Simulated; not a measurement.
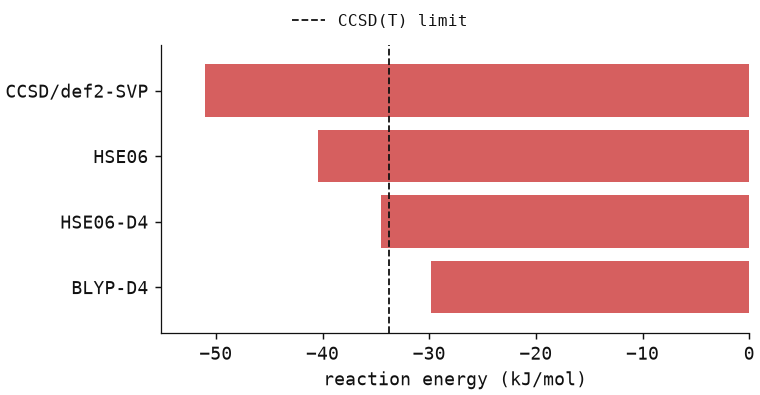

Electronic reaction energy of CH₆OSeSi (OC[SiH2][SeH]) + H₂ ([H][H]) → SiH₄Se ([SiH3][SeH]) + CH₄O (CO) (SMILES in brackets) at several levels (functionals in def2-TZVPP unless a basis is named), isolated molecules at PBE0-D4 triple-zeta geometries, minima by their frequencies, no zero-point or thermal terms. The line is frozen-core CCSD(T) at the basis limit (MP2 extrapolated from triple and quadruple zeta, plus CCSD(T) less MP2 in a smaller set). No dispersion term is added to HSE06. The distance of CCSD/def2-SVP to the limit includes basis error.

What range do the values span, the line included?

From −51.1 kJ/mol (CCSD/def2-SVP) to −29.9 kJ/mol (BLYP-D4).

Give the values.

| level | kJ/mol | less CCSD(T) limit |
| --- | --- | --- |
| CCSD/def2-SVP | −51.1 | −17.3 |
| HSE06 | −40.4 | −6.6 |
| HSE06-D4 | −34.5 | −0.7 |
| BLYP-D4 | −29.9 | 3.9 |
| CCSD(T) limit | −33.8 | 0.0 |

Known limits of this run: no scalar relativity up to krypton; outer-core shells are correlated without core-valence functions, which makes the correlated values less sure; one conformer of each flexible molecule.
